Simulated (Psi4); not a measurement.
## Single-point calculation of AlNH₃

AlNH₃, multiplicity 2, SMILES [NH2][AlH], computed with SCAN/def2-TZVP, UKS (Psi4 1.11).

The geometry comes from this level: PBE0-D4/def2-TZVP.

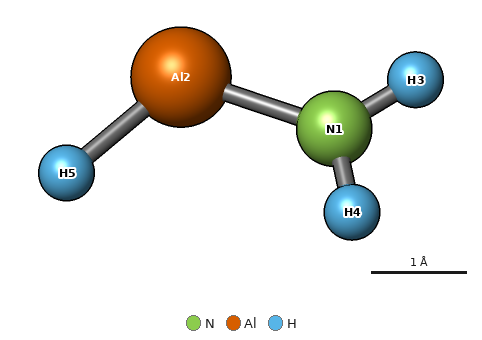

Figure 1. The structure (ball-and-stick view, seen at a tilt; atoms are numbered from 1 in the order of the input). Sticks mark near contacts. Bond lengths as drawn: Al–H 1.60 Å, Al–N 1.77 Å and H–N 1.01 Å.

### Input file (input.inp)
```
memory 1.6 GB

molecule geom {
  0 2
  N     -0.22034207    -1.24873102     0.33089104
  Al     1.58094488     1.57584262     0.22827892
  H      0.28062433    -2.84460474     1.23871547
  H     -1.90919030    -1.47927761    -0.52421003
  H      0.36244947     3.85768691    -1.35191007
  units bohr
  symmetry c1
}

set basis def2-TZVP
set reference uks
set puream true
set scf_type pk
set dft_radial_points 50
set dft_spherical_points 194
set maxiter 100

energy("scan")
```

Machine: 1 thread of Intel Xeon (Granite Rapids), 12 GiB of memory available, shared host.

Launched with:
```bash
psi4 input.inp input.out -n 1
```

### The program's output
```
Psi4 1.11 release

   => Loading Basis Set <=

    Name: DEF2-TZVP
    Role: ORBITAL
    Keyword: BASIS

         ---------------------------------------------------------
                                   SCF
                              UKS Reference
                        1 Threads,   1525 MiB Core
         ---------------------------------------------------------

  ==> Geometry <==

    Molecular point group: c1
    Full point group: C1

    Geometry (in Bohr), charge = 0, multiplicity = 2:

       Center              X                  Y                   Z               Mass
    ------------   -----------------  -----------------  -----------------  -----------------
         N           -1.090519281507    -1.806872565609     0.100242166107    14.003074004430
         AL           0.710767668493     1.017701074391    -0.002369953893    26.981538530000
         H           -0.589552881507    -3.402746285609     1.008066596107     1.007825032230
         H           -2.779367511507    -2.037419155609    -0.754858903893     1.007825032230
         H           -0.507727741507     3.299545364391    -1.582558943893     1.007825032230

  Running in c1 symmetry.

  Rotational constants: A =      5.08033  B =      0.45751  C =      0.41972 [cm^-1]
  Rotational constants: A = 152304.41881  B =  13715.89502  C =  12582.74591 [MHz]
  Nuclear repulsion =   46.235092004163874

  Charge       = 0
  Multiplicity = 2
  Electrons    = 23
  Nalpha       = 12
  Nbeta        = 11

  ==> Algorithm <==

  SCF Algorithm Type is PK.
  DIIS enabled.
  MOM disabled.
  Fractional occupation disabled.
  Guess Type is SAD.
  Energy threshold   = 1.00e-06
  Density threshold  = 1.00e-06
  Integral threshold = 1.00e-12

  ==> Primary Basis <==

  Basis Set: DEF2-TZVP
    Blend: DEF2-TZVP
    Number of shells: 36
    Number of basis functions: 86
    Number of Cartesian functions: 96
    Spherical Harmonics?: true
    Max angular momentum: 3

  ==> DFT Potential <==

   => LibXC <=

    Version 7.1.2

   => Composite Functional: SCAN <=

    Deriv               =              1
    GGA                 =           TRUE
    Meta                =           TRUE

    Exchange Hybrid     =          FALSE
    MP2 Hybrid          =          FALSE

   => Exchange Functionals <=

    1.0000   XC_MGGA_X_SCAN

   => Correlation Functionals <=

    1.0000   XC_MGGA_C_SCAN

   => LibXC Density Thresholds  <==

    XC_MGGA_C_SCAN:  1.00E-15
    XC_MGGA_X_SCAN:  1.00E-15

   => Molecular Quadrature <=

    Radial Scheme          =       TREUTLER
    Pruning Scheme         =           NONE
    Nuclear Scheme         =       TREUTLER

    Blocking Scheme        =         OCTREE
    BS radius alpha        =              1
    Pruning alpha          =              1
    Radial Points          =             50
    Spherical Points       =            194
    Total Points           =          47431
    Total Blocks           =            432
    Max Points             =            256
    Max Functions          =             86
    Weights Tolerance      =       1.00E-15

  ==> Integral Setup <==

  Using in-core PK algorithm.
   Calculation information:
      Number of atoms:                   5
      Number of AO shells:              36
      Number of primitives:             65
      Number of atomic orbitals:        96
      Number of basis functions:        86

      Integral cutoff                 1.00e-12
      Number of threads:                 1

  Performing in-core PK
  Using 13998822 doubles for integral storage.
  We computed 214898 shell quartets total.
  Whereas there are 222111 unique shell quartets.

  ==> DiskJK: Disk-Based J/K Matrices <==

    J tasked:                  Yes
    K tasked:                   No
    wK tasked:                  No
    Memory [MiB]:              881
    Schwarz Cutoff:          1E-12

  Cached 100.0% of DFT collocation blocks in 0.256 [GiB].

  Minimum eigenvalue in the overlap matrix is 4.7348669193E-03.
  Reciprocal condition number of the overlap matrix is 7.6801547191E-04.
    Using symmetric orthogonalization.

  ==> Pre-Iterations <==

  SCF Guess: Superposition of Atomic Densities via on-the-fly atomic UHF (no occupation information).

   -------------------------
    Irrep   Nso     Nmo
   -------------------------
     A         86      86
   -------------------------
    Total      86      86
   -------------------------

  ==> Iterations <==

                        Total Energy        Delta E     RMS |[F,P]|

   @UKS iter SAD:  -298.45973699104081   -2.98460e+02   0.00000e+00
   @UKS iter   1:  -298.57822140479118   -1.18484e-01   1.19199e-02 DIIS/ADIIS
   @UKS iter   2:  -296.60167341580814    1.97655e+00   1.97602e-02 DIIS/ADIIS
   @UKS iter   3:  -298.95061846869970   -2.34895e+00   2.83931e-03 DIIS/ADIIS
   @UKS iter   4:  -298.99968949082051   -4.90710e-02   8.32088e-04 DIIS/ADIIS
   @UKS iter   5:  -299.00233858393131   -2.64909e-03   2.10183e-04 DIIS/ADIIS
   @UKS iter   6:  -299.00251474562708   -1.76162e-04   4.53207e-05 DIIS
   @UKS iter   7:  -299.00252937518570   -1.46296e-05   1.59521e-05 DIIS
   @UKS iter   8:  -299.00253116832931   -1.79314e-06   4.78866e-06 DIIS
   @UKS iter   9:  -299.00253141396075   -2.45631e-07   1.77206e-06 DIIS
   @UKS iter  10:  -299.00253144562117   -3.16604e-08   4.22300e-07 DIIS
  Energy and wave function converged.

  ==> Post-Iterations <==

   Electrons on quadrature grid:
      Nalpha   =   12.0000206646 ; deviation = 2.066e-05
      Nbeta    =   11.0000136396 ; deviation = 1.364e-05
      Ntotal   =   23.0000343043 ; deviation = 3.430e-05

   @Spin Contamination Metric:   4.197213006E-03
   @S^2 Expected:                7.500000000E-01
   @S^2 Observed:                7.541972130E-01
   @S   Expected:                5.000000000E-01
   @S   Observed:                5.000000000E-01

    Orbital Energies [Eh]
    ---------------------

    Alpha Occupied:

       1A    -55.724745     2A    -14.126649     3A     -4.058283
       4A     -2.601632     5A     -2.594868     6A     -2.590000
       7A     -0.796183     8A     -0.446966     9A     -0.403327
      10A     -0.307806    11A     -0.238339    12A     -0.175910

    Alpha Virtual:

      13A     -0.058106    14A      0.006241    15A      0.060395
      16A      0.094648    17A      0.106137    18A      0.138518
      19A      0.142385    20A      0.157691    21A      0.201555
      22A      0.211857    23A      0.222872    24A      0.227954
      25A      0.281828    26A      0.368840    27A      0.415900
      28A      0.416557    29A      0.453262    30A      0.480452
      31A      0.513476    32A      0.569398    33A      0.585709
      34A      0.674611    35A      0.721884    36A      0.732466
      37A      0.734349    38A      0.735865    39A      0.752879
      40A      0.811963    41A      0.824855    42A      0.863783
      43A      0.898909    44A      1.019004    45A      1.056611
      46A      1.101435    47A      1.318199    48A      1.410680
      49A      1.447685    50A      1.561530    51A      1.742456
      52A      1.793867    53A      1.870692    54A      1.928875
      55A      1.930530    56A      1.971643    57A      1.977264
      58A      2.054328    59A      2.070605    60A      2.201338
      61A      2.272468    62A      2.364104    63A      2.468956
      64A      2.561882    65A      2.695237    66A      2.726260
      67A      2.914334    68A      3.208000    69A      3.348067
      70A      4.038893    71A      4.222684    72A      4.384534
      73A      4.391273    74A      4.507745    75A      4.722418
      76A      4.854243    77A      4.878962    78A      5.080043
      79A      5.110586    80A      5.489318    81A      5.845822
      82A      7.311096    83A      9.209372    84A      9.296003
      85A      9.578665    86A     31.706901

    Beta Occupied:

       1A    -55.719233     2A    -14.125246     3A     -4.058223
       4A     -2.598671     5A     -2.589869     6A     -2.589094
       7A     -0.795500     8A     -0.445095     9A     -0.393093
      10A     -0.292134    11A     -0.238517

    Beta Virtual:

      12A     -0.088826    13A     -0.025783    14A      0.023452
      15A      0.087700    16A      0.110497    17A      0.113956
      18A      0.169313    19A      0.171081    20A      0.189042
      21A      0.234463    22A      0.238788    23A      0.252224
      24A      0.254531    25A      0.307325    26A      0.391298
      27A      0.422137    28A      0.436555    29A      0.470005
      30A      0.495387    31A      0.521278    32A      0.594956
      33A      0.599664    34A      0.698819    35A      0.747214
      36A      0.763327    37A      0.769120    38A      0.771266
      39A      0.791155    40A      0.847537    41A      0.860645
      42A      0.899474    43A      0.926074    44A      1.039444
      45A      1.066780    46A      1.128525    47A      1.329059
      48A      1.421386    49A      1.458104    50A      1.571077
      51A      1.748608    52A      1.816684    53A      1.890183
      54A      1.940316    55A      1.942198    56A      1.978741
      57A      1.992683    58A      2.078171    59A      2.083043
      60A      2.225884    61A      2.275004    62A      2.375832
      63A      2.474299    64A      2.575248    65A      2.707390
      66A      2.749430    67A      2.928039    68A      3.217868
      69A      3.353019    70A      4.042416    71A      4.228069
      72A      4.386673    73A      4.391879    74A      4.513640
      75A      4.723831    76A      4.858086    77A      4.882016
      78A      5.091026    79A      5.114172    80A      5.494850
      81A      5.854256    82A      7.316300    83A      9.208529
      84A      9.297848    85A      9.586575    86A     31.708575

    Final Occupation by Irrep:
              A
    DOCC [    11 ]
    SOCC [     1 ]
    NA   [    12 ]
    NB   [    11 ]

  @UKS Final Energy:  -299.00253144562117

   => Energetics <=

    Nuclear Repulsion Energy =             46.2350920041638744
    One-Electron Energy =                -505.5076328215723152
    Two-Electron Energy =                 186.9957909789055748
    DFT Exchange-Correlation Energy =     -26.7257816071183605
    Empirical Dispersion Energy =           0.0000000000000000
    VV10 Nonlocal Energy =                  0.0000000000000000
    Total Energy =                       -299.0025314456211731

  UHF NO Occupations:
  HONO-2 :   10  A 1.9991183
  HONO-1 :   11  A 1.9988993
  HONO-0 :   12  A 1.0000000
  LUNO+0 :   13  A 0.0011007
  LUNO+1 :   14  A 0.0008817
  LUNO+2 :   15  A 0.0001011
  LUNO+3 :   16  A 0.0000057

Computation Completed

Properties will be evaluated at   0.000000,   0.000000,   0.000000 [a0]

Properties computed using the SCF density matrix

 Multipole Moments:

 ------------------------------------------------------------------------------------
     Multipole            Electronic (a.u.)      Nuclear  (a.u.)        Total (a.u.)
 ------------------------------------------------------------------------------------

 L = 1.  Multiply by 2.5417464519 to convert [e a0] to [Debye]
 Dipole X            :          2.1174688           -2.2703034           -0.1528346
 Dipole Y            :          1.0833444           -1.5586141           -0.4752697
 Dipole Z            :          0.7597233           -0.6584655            0.1012578
 Magnitude           :                                                    0.5094044

 ------------------------------------------------------------------------------------

	total time  =          4 seconds =       0.07 minutes

    Psi4 run time: 0:00:04.07
```

### Key numbers

| quantity | value |
| --- | --- |
| outcome | converged |
| total energy | −299.002531 hartree |
| basis functions | 86 |
| ⟨S²⟩ | 0.754 |
| dipole moment | 1.29 D |
| wall time | 5.1 s |
| peak memory | 0.58 GiB |
